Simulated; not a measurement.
## Geometry relaxation of Ca8Cu2Ti6O24 (part 3 of 3)

Continued. System: Ca8Cu2Ti6O24 (defect cell, 40 atoms in the cell). Method: DFT, PBEsol, PAW, plane waves; cutoff 420 eV, 1×1×1 k-mesh, Fermi–Dirac smearing of 0.01 eV.

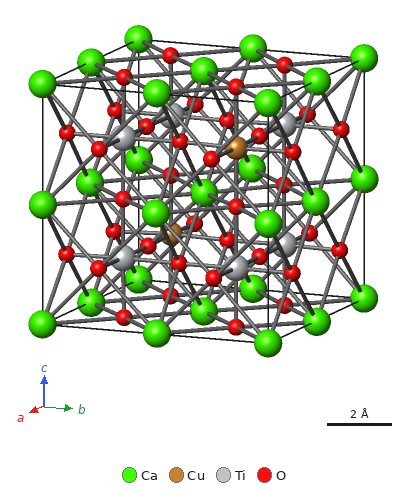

Figure 1. The structure as given in the input (ball-and-stick view of the cell of the calculation, seen slightly off an axis).

Log, continued:
```
--- Forces (eV/Å), atoms counted from 1 ---
  atom   1  Ca     0.00016010    -0.00117076    -0.00823030
  atom   2  Ca     0.00181203     0.00262365     0.00251552
  atom   3  Ca     0.00111648    -0.00192111    -0.00143628
  atom   4  Ca     0.00406090    -0.00280602     0.00171442
  atom   5  Ca    -0.00475543     0.00096829    -0.00209639
  atom   6  Ca     0.00034861     0.00248259     0.00227607
  atom   7  Ca    -0.00247202    -0.00198918    -0.00168693
  atom   8  Ca     0.00156519     0.00171425     0.00714930
  atom   9  Cu    -0.00208688     0.00007117     0.00196969
  atom  10  Cu     0.00160470     0.00131327    -0.00044570
  atom  11  Ti     0.00190245    -0.00162156    -0.00335338
  atom  12  Ti     0.00050657    -0.00180861     0.00182728
  atom  13  Ti    -0.00023076    -0.00036645    -0.00051438
  atom  14  Ti    -0.00098317     0.00256269    -0.00041944
  atom  15  Ti     0.00303090    -0.00121542     0.00127648
  atom  16  Ti    -0.00185220    -0.00076190    -0.00159806
  atom  17  O      0.00328473    -0.00089862    -0.00697739
  atom  18  O     -0.00436091     0.00221704     0.00863335
  atom  19  O     -0.00092960     0.00390156     0.00538869
  atom  20  O      0.00298603    -0.00379919    -0.00820227
  atom  21  O     -0.00202158     0.00016964    -0.00502284
  atom  22  O     -0.00215038    -0.00269775     0.00413761
  atom  23  O     -0.00161884    -0.00076701    -0.00630075
  atom  24  O      0.00021919    -0.00332170     0.00875710
  atom  25  O      0.00863881     0.00049403    -0.00126453
  atom  26  O     -0.00567232     0.00257028    -0.00045601
  atom  27  O     -0.01226127    -0.00120308    -0.00044191
  atom  28  O      0.00429261     0.00000640     0.00308739
  atom  29  O     -0.00399777    -0.00148446     0.00047532
  atom  30  O      0.00240241    -0.00007766    -0.00090091
  atom  31  O      0.01207290     0.00428874     0.00195160
  atom  32  O     -0.00489704     0.00288385    -0.00211605
  atom  33  O      0.00106666     0.00301511     0.00193764
  atom  34  O     -0.00314821     0.00315595     0.00344187
  atom  35  O     -0.00216416    -0.00478227    -0.00396605
  atom  36  O      0.00299322    -0.00280909    -0.00078677
  atom  37  O      0.00100341    -0.01378290     0.00200869
  atom  38  O      0.00619486     0.00742253    -0.00095969
  atom  39  O      0.00033044     0.01568679    -0.00172114
  atom  40  O     -0.00599854    -0.00826262     0.00034876
  max |Σ_I F_I| component: 7.90e-6 eV/Å
--- Band table (eV) ---
  k-point 0 ↑: bands = ["-104.6260", "-104.6160", "-62.2530", "-62.2460", "-62.0823", "-62.0471", "-61.9417", "-61.9403", "-47.4690", "-47.4576", "-47.2807", "-47.2610", "-47.2320", "-47.2162", "-29.0232", "-29.0201", "-29.0174", "-29.0096", "-28.9978", "-28.9946", "-28.9878", "-28.9846", "-23.8933", "-23.8841", "-23.8717", "-23.8569", "-23.8420", "-23.8192", "-23.7133", "-23.6991", "-23.6883", "-23.6789", "-23.6647", "-23.6572", "-23.6411", "-23.6369", "-23.6326", "-23.6248", "-23.6104", "-23.6002",
      "-10.5756", "-10.5560", "-10.5335", "-10.4888", "-10.4530", "-10.4368", "-10.4292", "-10.3803", "-10.3693", "-10.3627", "-10.3466", "-10.3227", "-10.2905", "-10.2380", "-10.2106", "-10.2049", "-10.1883", "-10.1804", "-10.1712", "-10.1610", "-10.1573", "-10.1488", "-10.1453", "-10.1211", "-8.3030", "-7.8409", "-7.7727", "-7.7397", "-7.7023", "-7.6485", "-7.6098", "-7.4824", "-7.4655", "-7.4146", "-7.3733", "-7.3538", "-7.3238", "-7.3158", "-7.2293", "-7.1942",
      "-7.1791", "-7.1602", "-7.1395", "-7.0917", "-7.0482", "-7.0112", "-6.9904", "-6.9610", "3.5551", "3.5891", "3.7402", "3.7811", "3.9334", "3.9457", "4.2903", "4.3482", "4.4030", "4.4606", "4.5896", "4.6721", "4.6989", "4.7287", "4.7529", "4.8126", "4.8280", "4.8689", "4.9989", "5.0494", "5.0891", "5.1333", "5.1644", "5.2060", "5.2510", "5.2580", "5.3698", "5.4304", "5.4819", "5.5614", "5.7594", "5.8122",
      "5.8466", "5.8573", "5.8858", "5.9615", "6.0138", "6.0536", "6.2085", "6.2812", "6.3973", "6.4510", "6.4930", "6.5801", "6.6301", "6.6488", "6.7963", "6.8863", "7.1387", "7.1844", "7.2063", "7.2447", "7.3260", "7.3529", "7.3833", "7.4562", "7.4861", "7.5038", "7.5575", "7.6080", "7.6604", "7.7159", "7.7636", "7.8189", "7.8681", "7.8778", "7.9219", "7.9643", "7.9984", "8.0275", "8.0549", "8.0768",
      "8.2248", "8.2623", "8.2967", "8.3022", "8.3115", "8.3516", "8.8365", "8.8590", "8.9432", "8.9674", "11.5784", "11.6033", "11.6638", "11.7107", "11.8066", "11.8345", "12.2036", "12.2294", "12.2732", "12.3657", "12.4147", "12.5319", "12.5774", "12.5871", "12.6583", "12.7254", "12.7440", "12.7633", "14.0219", "14.1105", "14.1668", "14.3312", "14.5197", "14.5696", "14.8680", "15.3208", "15.3531", "15.4784", "15.5157", "15.6082",
      "15.6536", "15.7421", "15.7862", "15.8112", "15.8806", "15.9406", "16.0004", "16.0241", "16.0507"]
  k-point 0 ↓: bands = ["-104.0958", "-104.0603", "-61.9582", "-61.9433", "-61.5263", "-61.4485", "-61.2376", "-61.2262", "-47.4657", "-47.4533", "-47.2742", "-47.2557", "-47.2193", "-47.2032", "-29.0241", "-29.0212", "-29.0182", "-29.0102", "-28.9987", "-28.9956", "-28.9889", "-28.9857", "-23.8882", "-23.8803", "-23.8680", "-23.8542", "-23.8384", "-23.8150", "-23.7005", "-23.6960", "-23.6773", "-23.6715", "-23.6573", "-23.6355", "-23.6329", "-23.6263", "-23.6195", "-23.6143", "-23.6009", "-23.5898",
      "-10.5702", "-10.5476", "-10.5217", "-10.4836", "-10.4480", "-10.4320", "-10.4237", "-10.3778", "-10.3653", "-10.3580", "-10.3420", "-10.3196", "-10.2878", "-10.2371", "-10.2094", "-10.2035", "-10.1868", "-10.1804", "-10.1712", "-10.1613", "-10.1575", "-10.1486", "-10.1458", "-10.1216", "-8.2481", "-7.7951", "-7.7268", "-7.7063", "-7.6799", "-7.5986", "-7.5322", "-7.4637", "-7.4426", "-7.3645", "-7.2990", "-7.2488", "-7.2333", "-7.2012", "-7.1535", "-7.1313",
      "-7.1069", "-7.0571", "-7.0360", "-7.0227", "-6.9504", "-6.9384", "-6.8743", "-6.7455", "3.6793", "3.7030", "4.0122", "4.0702", "4.3712", "4.4166", "4.4553", "4.5097", "4.5236", "4.5845", "4.6966", "4.7166", "4.7434", "4.7923", "4.8089", "4.8686", "4.8865", "4.9193", "5.0783", "5.1221", "5.1803", "5.2382", "5.2848", "5.3349", "5.3908", "5.4080", "5.5037", "5.5337", "5.5910", "5.6810", "5.7936", "5.8437",
      "5.8981", "5.9108", "5.9598", "5.9969", "6.0488", "6.0936", "6.2526", "6.3442", "6.5053", "6.5252", "6.5865", "6.6339", "6.7040", "6.7567", "6.8752", "6.9520", "7.2089", "7.2501", "7.2863", "7.3116", "7.4054", "7.4370", "7.4627", "7.5355", "7.5689", "7.6045", "7.6517", "7.6932", "7.7737", "7.7931", "7.8417", "7.9137", "7.9456", "7.9686", "7.9969", "8.0237", "8.0753", "8.0953", "8.1335", "8.1799",
      "8.2694", "8.3078", "8.3763", "8.3870", "8.4057", "8.4239", "9.1776", "9.1986", "9.4295", "9.4507", "11.5888", "11.6149", "11.6780", "11.7229", "11.8274", "11.8564", "12.2218", "12.2423", "12.2902", "12.3822", "12.4302", "12.5563", "12.5884", "12.6003", "12.6784", "12.7354", "12.7584", "12.7771", "14.0275", "14.1234", "14.1774", "14.3493", "14.5520", "14.6022", "14.9052", "15.3244", "15.3779", "15.4858", "15.5327", "15.6423",
      "15.6652", "15.7473", "15.8072", "15.8235", "15.8974", "15.9556", "16.0071", "16.0321", "16.0657"]
--- Relaxed structure (15 steps of the walk, 13 accepted, 0 SCFs on fresh bases) ---
  F+E_penalty+E_count = -55879.94492710 eV   max|allowed force component| = 1.569e-2 eV/Å
  atoms:
    - { symbol: Ca, position: [0.00434541202251134, -0.02256327813958127, 0.013842716238326844] }
    - { symbol: Ca, position: [-0.007877903551401716, -0.01842113967599054, 0.5264921324180422] }
    - { symbol: Ca, position: [1.0099395172493169, 0.48252410951742436, 0.02232247102242673] }
    - { symbol: Ca, position: [0.9991933179064358, 0.4765764647928802, 0.5137310730233159] }
    - { symbol: Ca, position: [0.5010108190645836, 0.025262159917325687, 0.9854809112588582] }
    - { symbol: Ca, position: [0.48992266311551513, 1.0192154558605562, 0.47738669921303134] }
    - { symbol: Ca, position: [0.5066385110156096, 0.5203517062331995, 0.9719133715767673] }
    - { symbol: Ca, position: [0.4961129451027996, 0.5258148618454372, 0.485680769985571] }
    - { symbol: Cu, position: [0.2500446017333862, 0.25108666566254867, 0.2498040671245915] }
    - { symbol: Cu, position: [0.7497691646958778, 0.7512318547992598, 0.7494611167648669] }
    - { symbol: Ti, position: [0.24969252072870346, 0.25103790930596015, 0.7497076378598435] }
    - { symbol: Ti, position: [0.24970318351346088, 0.7511604386005675, 0.24971366087953514] }
    - { symbol: Ti, position: [0.2494742516927052, 0.7510047068383175, 0.749436560261916] }
    - { symbol: Ti, position: [0.7494204949106764, 0.2508431347560769, 0.2496892411568471] }
    - { symbol: Ti, position: [0.749874379205636, 0.25107285754340225, 0.7493665514416703] }
    - { symbol: Ti, position: [0.7500722277699777, 0.7501601456635512, 0.24824731752040838] }
    - { symbol: O, position: [0.2918063532981932, 0.2954153803819432, 0.997769060627036] }
    - { symbol: O, position: [0.20816138882847715, 0.20637191910935296, 0.5017015172491973] }
    - { symbol: O, position: [0.2136406118975248, 0.7121472378956024, 0.9985770955732107] }
    - { symbol: O, position: [0.2865756618470272, 0.7898914148554874, 0.5005503897737703] }
    - { symbol: O, position: [0.7131521224238078, 0.28715362892478546, 0.0037011125735324875] }
    - { symbol: O, position: [0.7872940530443465, 0.21570399062323461, 0.4966305671530953] }
    - { symbol: O, position: [0.792601190312119, 0.7113851841720239, -0.004640214371478136] }
    - { symbol: O, position: [0.7075658994984749, 0.7921933438468197, 0.5048515051482839] }
    - { symbol: O, position: [0.004967324247508434, 0.2246331195831075, 0.19899810214463515] }
    - { symbol: O, position: [1.0001720883970258, 0.29810890236911686, 0.7765670131671224] }
    - { symbol: O, position: [0.9979683776374174, 0.7951335280567003, 0.276324524265751] }
    - { symbol: O, position: [1.0009470811468077, 0.7200226337686817, 0.6992640580540351] }
    - { symbol: O, position: [0.495358133454206, 0.277845710907045, 0.30093402292096055] }
    - { symbol: O, position: [0.5000487286760571, 0.20431478156601787, 0.7233812881408633] }
    - { symbol: O, position: [0.5026215494293335, 0.7072281900205453, 0.22248399156094914] }
    - { symbol: O, position: [0.4989694703287971, 0.782202103767633, 0.7999056582924269] }
    - { symbol: O, position: [0.2907904729970754, 0.9949647451840479, 0.20528413249028654] }
    - { symbol: O, position: [0.2119935303687251, 0.0010527145740031206, 0.7877496359914161] }
    - { symbol: O, position: [0.20971211816591748, 0.5072890280290707, 0.29410382071562097] }
    - { symbol: O, position: [0.2879632683067135, 0.5010697031880493, 0.7113553556196001] }
    - { symbol: O, position: [0.713595314541735, 0.0009828706223164398, 0.21488267201466332] }
    - { symbol: O, position: [0.795787196187602, 0.007747952620084692, 0.7910560639537006] }
    - { symbol: O, position: [0.7866471518611269, 0.50173279217463, 0.28575883794663276] }
    - { symbol: O, position: [0.7039168069281844, 0.49497707023876375, 0.7092174912486685] }
--- Löwdin populations: 40 sites ---
  site symbol       q [e]    m [muB]
     0     Ca      8.3028    -0.0010
     1     Ca      8.3031    -0.0009
     2     Ca      8.3027    -0.0007
     3     Ca      8.3034    -0.0011
     4     Ca      8.3034    -0.0011
     5     Ca      8.3030    -0.0007
     6     Ca      8.3030    -0.0010
     7     Ca      8.3030    -0.0010
     8     Cu     17.6278     0.3507
     9     Cu     17.6261     0.3343
    10     Ti     10.8028     0.0015
    11     Ti     10.8050     0.0075
    12     Ti     10.8016     0.0037
    13     Ti     10.7965     0.0039
    14     Ti     10.8045     0.0071
    15     Ti     10.7972     0.0052
    16      O      6.8820     0.1218
    17      O      6.8807     0.1221
    18      O      6.8429     0.0172
    19      O      6.8428     0.0178
    20      O      6.8247    -0.0039
    21      O      6.8253    -0.0027
    22      O      6.8569     0.0019
    23      O      6.8641    -0.0026
    24      O      6.8675     0.0006
    25      O      6.8471     0.0211
    26      O      6.8363     0.0047
    27      O      6.8837     0.1061
    28      O      6.8641     0.0013
    29      O      6.8466     0.0203
    30      O      6.8358     0.0056
    31      O      6.8857     0.1074
    32      O      6.8893     0.1869
    33      O      6.8428     0.0091
    34      O      6.8889     0.1862
    35      O      6.8443     0.0088
    36      O      6.8260    -0.0050
    37      O      6.8886     0.1879
    38      O      6.8270    -0.0036
    39      O      6.8899     0.1889
  spilling = 0.008776 (of n_electrons = 334.000000)
```

Results in brief:

| quantity | value |
| --- | --- |
| outcome | converged |
| electrons treated | 334 |
| free energy | −55879.9449 eV |
| Fermi energy | 8.901 eV |
| net moment of the cell | 2.00 μB |
| largest force (length of the vector) at the end | 0.016 eV/Å |
| hardware | 8 threads of Intel Xeon, 16 GiB of memory available, shared host |
| wall time | 99 s (CPU time 12 min) |
| peak memory | 1.5 GiB |

The k-point mesh may be coarse for a cell of this size, so the results may not be converged.
